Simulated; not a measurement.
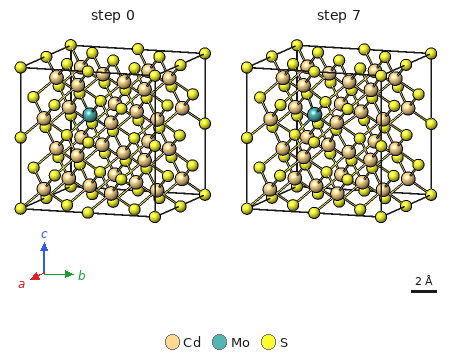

The structure of a defect cell of composition Cd31MoS32 (cell charge −1) before (left) and after (right) a relaxation, at one scale.

The picture is a ball-and-stick view of the cell of the calculation (origin shifted), seen slightly off an axis.

All numbers below come from DFT, PBEsol, PAW, plane waves. Settings: plane-wave cutoff 420 eV; k-point mesh 1 × 1 × 1; mesh shifted by (0.25, 0.25, 0.25); collinear spin; atoms relaxed in a fixed cell; force threshold 0.03 eV/Å; at most 80 steps.

Question: Describe what moved and what it gained.

Answer: The atom that moves furthest is an S atom (0.26 Å along [1 −2 1]). By element the largest moves are S 0.26 Å, Cd 0.13 Å, Mo 0.10 Å. The cell stays as it was. Some distances before and after: Mo–S 2.534 → 2.361 Å, Mo–S 2.558 → 2.387 Å, Mo–S 2.531 → 2.387 Å, Cd–S 2.603 → 2.524 Å. Bond angles that change, for instance: S–Mo–S 110.5° → 119.2°, Cd–S–Mo 109.7° → 118.0°, Cd–S–Mo 109.1° → 116.7°. After 7 geometry steps the energy has fallen by 0.471 eV per cell of the calculation. Largest force component: 0.58 eV/Å at the start, 0.0063 eV/Å at the end.

Limits of the set-up: the cell is charged, on a uniform background, and energies carry no finite-size correction.

The PBEsol relaxation behind this (64 atoms in its input) took 16 s of wall time on one NVIDIA GB200 GPU, with 8 threads of Arm Neoverse V2. The command was `dft run in.yaml --threads 8 --pin off --max-ram 118750MiB --runs-dir r --events-out ev --progress --plain --backend cuda --devices 0, --max-vram 170GiB`. The host was shared, so the time is rough. The program was a development build.
